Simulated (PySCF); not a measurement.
## Electronic structure of BrH$_{2}$NSi (SMILES N[Si]Br) in real space

Input

```
# N[Si]Br
from pyscf import gto, dft

molecule = gto.M(
    atom=[
    ('Br', (2.407096, -0.914729, -0.161634)),
    ('N', (-0.564214, -0.161291, -0.177489)),
    ('Si', (0.754854, 0.412461, -1.105145)),
    ('H', (-1.496886, 0.206087, -0.317466)),
    ('H', (-0.529697, -0.871028, 0.543646)),
],
    basis='def2-tzvpd',
    verbose=3,
    charge=0,
    max_memory=3720,
)

ks = dft.RKS(molecule, xc='pbe0')
ks = ks.density_fit(auxbasis='def2-universal-jkfit')
ks.max_cycle = 100
ks.conv_tol = 1e-09
ks.grids.level = 3
ks.kernel()
if not ks.converged:
    ks = ks.newton().run(ks.mo_coeff, ks.mo_occ)

energy = ks.e_tot
print('E = %.10f Eh' % energy)
grad = ks.nuc_grad_method().kernel()
ks.analyze()
```

Command:

```sh
OMP_NUM_THREADS=2 python job.py
```

Geometry: B3LYP-D3(BJ)/6-311G**.

The calculation used Gaussian-basis quantum chemistry of an isolated molecule with PySCF, energy and nuclear gradient, functional PBE0 in PySCF.

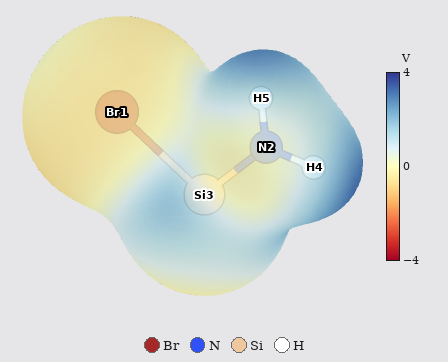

Figure 1. The electrostatic potential painted on the density surface at 0.004 e/bohr³, seen at a tilt; red is negative and blue positive.

**Which sites attract a positive test charge, and which a negative one?**

A positive charge is drawn to the negative regions and a negative charge to the positive ones. The most negative region (about −0.6 V, or −14 kcal/mol for a unit charge) lies over Br1, the most positive (about +3.1 V, or +71 kcal/mol for a unit charge) over H4. Br1 shows a σ-hole: about +0.1 V at the tip opposite its bond, against about −0.5 V, or −12 kcal/mol for a unit charge on its flanks.

**How polar is the molecule by this calculation?**

Its dipole moment is 2.96 D.

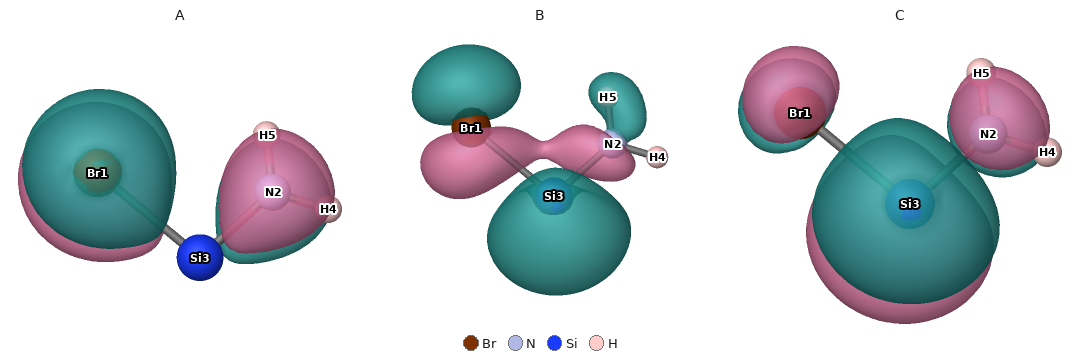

Figure 2. Three frontier orbitals at ±0.08 Å⁻³ᐟ² (teal and pink are the two phases), in no order.

**Which picture is the HOMO−1, the HOMO and the LUMO?**

A is the HOMO−1 (−8.19 eV). By Hirshfeld shares it lies mainly on Br1 (about 65 %) and N2 (about 20 %); it changes sign across the molecular plane (π type); π-bonding across N2–Si3. B is the HOMO (−7.21 eV). By Hirshfeld shares it lies mainly on Si3 (about 60 %), Br1 (about 30 %) and N2 (about 5 %); it is symmetric in the molecular plane (an in-plane orbital: σ, lone-pair or in-plane π type). C is the LUMO (−1.84 eV). By Hirshfeld shares it lies mainly on Si3 (about 75 %), N2 (about 10 %) and Br1 (about 10 %); it changes sign across the molecular plane (π type).

**What is the HOMO–LUMO gap?**

5.37 eV between the orbital energies.

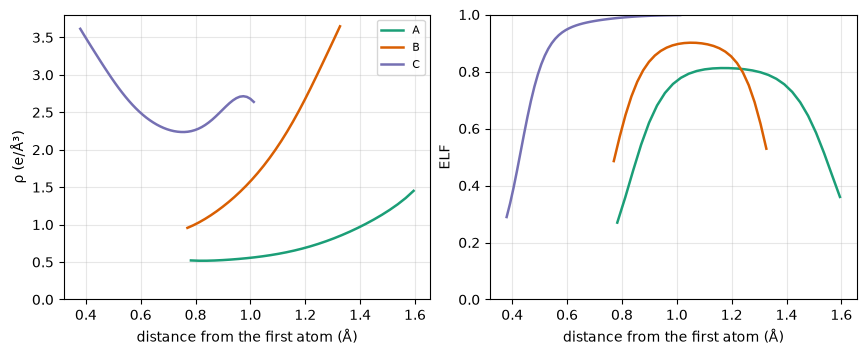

Figure 3. Electron density and ELF along straight lines between neighbouring atoms. The curves leave out the atomic cores.

**Which curve belongs to which contact (N–H, Si–Br and Si–N)? The first atom named is at distance zero.**

Curve A: Si–Br (2.32 Å): ρ is about 0.65 e/Å³ halfway, with its minimum of 0.52 e/Å³ about 0.8 Å from Si; the ELF peaks at about 0.80 between the atoms; a shared but strongly polarised pair. Curve B: Si–N (1.71 Å): the density is about 1.1 e/Å³ at the midpoint; the ELF peaks at about 0.90 between the atoms: a shared but strongly polarised pair. Curve C: N–H (1.01 Å): ρ at the midpoint is about 2.9 e/Å³; the ELF climbs to about 1 towards the hydrogen, as it does in any bond to H (a covalent bond by its length).

Cost: the PySCF run behind this (5 atoms in its input) needed 11 s on 2 threads of Arm Neoverse V2. The host was shared, so the time is rough.
